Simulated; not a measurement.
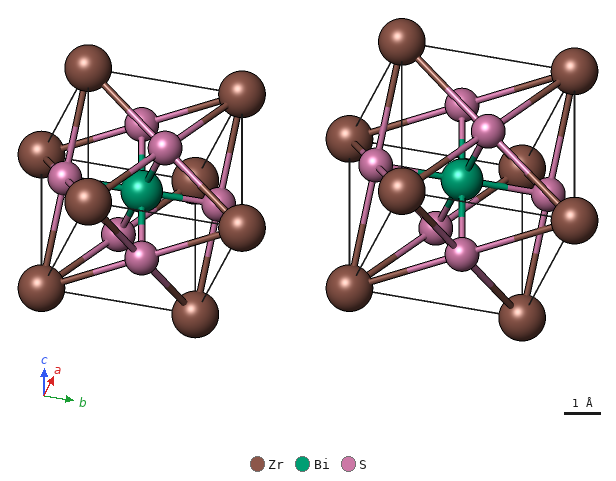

Two geometries of solid ZrBiS3 (built on the BaTiO3 type) (coarse preliminary run), drawn at one scale. One is the start of a relaxation, the other its converged end. Style: ball-and-stick. Shown: the cell of the calculation, from a free direction.

Computed with DFT PBE, scalar-relativistic, plane waves, PAW. Set-up: plane-wave cutoff 420 eV; k-point mesh 4 × 4 × 4; occupations gaussian; smearing width 0.1 eV; no spin polarisation; cell and atoms relaxed; force threshold 0.04 eV/Å; at most 70 steps.

> Which geometry has the lower energy?

The right one is the relaxed one. Case: BaTiO3 type (P4/mmm, No. 123). The atoms keep their places relative to the cell (all moves are under 0.005 Å). The drawn cell changes as follows: a = b 4.553 → 5.110 Å (+12.2 %), c 4.574 → 5.110 Å (+11.7 %); the volume changes by +40.7 %. Among the contacts that change: S–Zr 3.220 → 3.613 Å, Bi–S 2.277 → 2.555 Å. Within 0.06 Å the space group is Pm-3m at the start and Pm-3m at the end; at a tighter tolerance it can be lower. After 4 accepted moves (5 points after the start) the energy has fallen by 734 meV per atom. All forces vanish by symmetry, so only the cell relaxes. Pressure: 40.71 GPa at the start and 0.28 GPa at the end. The SCF was repeated once at an unchanged geometry on a basis and grid sized afresh for the cell, which shifted the energy by 4.3 meV per atom at most.

Run time: the PBE cell relaxation behind this (5 atoms in its input) took 14 s of wall time on one thread of virtual AMD Turin (Zen 5), with a peak memory of 0.46 GiB. Launch command: `dft run input.yaml --threads 1 --pin off --max-ram 2560MiB --backend cpu --events-out ev --progress --plain --runs-dir out`. The host was shared, so the time is rough. The program was a development build.
